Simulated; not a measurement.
**Geometry relaxation of AlAsH**

System: AlAsH (slab, 3 atoms in the cell).
Method: DFT PBE+D3(BJ), scalar-relativistic, plane waves, PAW.

The input holds or restrains some coordinates.

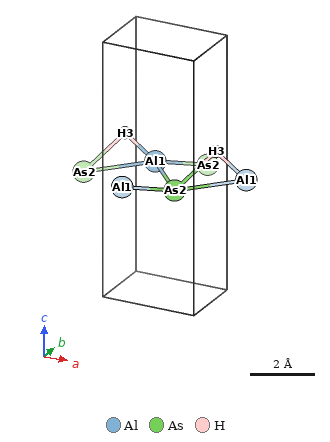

**Figure 1.** The structure as given in the input (ball-and-stick view of the cell of the calculation, with the vacuum cut short, seen slightly off an axis; neighbours outside the cell are drawn fainter; atoms are numbered from 1 in the order of the input). Near neighbours in the crystal (not all of them lie inside the picture): Al has 3 As at 2.38 Å and 1 H at 1.53 Å; As has 3 Al at 2.38 Å and 1 H at 1.79 Å; H has 1 Al at 1.53 Å and 1 As at 1.79 Å.

Input file
```yaml
crystal:
  lattice:
    - [4.0383475519, 0.0, 0.0]
    - [-2.019173776, 3.4973115693, 0.0]
    - [0.0, 0.0, 15.9596778657]
  atoms:
    - { symbol: Al, position: [0.3333333333, 0.6666666667, 0.2794340778] }
    - { symbol: As, position: [0.6666666667, 0.3333333333, 0.2506316251] }
    - { symbol: H, position: [1.0, 0.6666666667, 0.3245477703], spin: 1.0 }
basis:
  ecutwfc: 420
kpoints:
  mp_grid: { grid: [9, 9, 1] }
hamiltonian:
  xc: pbe
  dispersion: d3bj
scf:
  occupations: { method: gaussian, width: 0.05 }
output:
  forces: true
  eigenvalues: true
  populations: true
magnetization:
  spin_polarized: true
relax:
  adjacent_minimum: "off"
  f_tol: 0.025
  max_steps: 30
  constraints: [{ sites: [] }, { sites: [2], fix: xy }]
efield:
  axis: 3
  dipole_correction: true
  ramp_width: 0.04
```

Run on 1 thread of Intel Xeon (Granite Rapids), 32 GiB of memory available, shared host.

Run as:
```bash
dft run input.yaml --threads 1 --pin off --max-ram 3072MiB --backend cpu --events-out ev --progress --plain --runs-dir out
```

What the program printed
```
Error: invalid value for `relax.constraints`: `sites: []` names no atom of the resolved cell
```

What the run reported

```csv
quantity,value
outcome,refused by the program
```

What went wrong

The program refused the input: “invalid value for `relax.constraints`: `sites: []` names no atom of the resolved cell”

Cost: the PBE+D3(BJ) relaxation behind this (3 atoms in its input) lasted 0.08 s of wall time on one thread of Intel Xeon 6975P-C (Granite Rapids). The machine was shared with other jobs. The program was a development build.
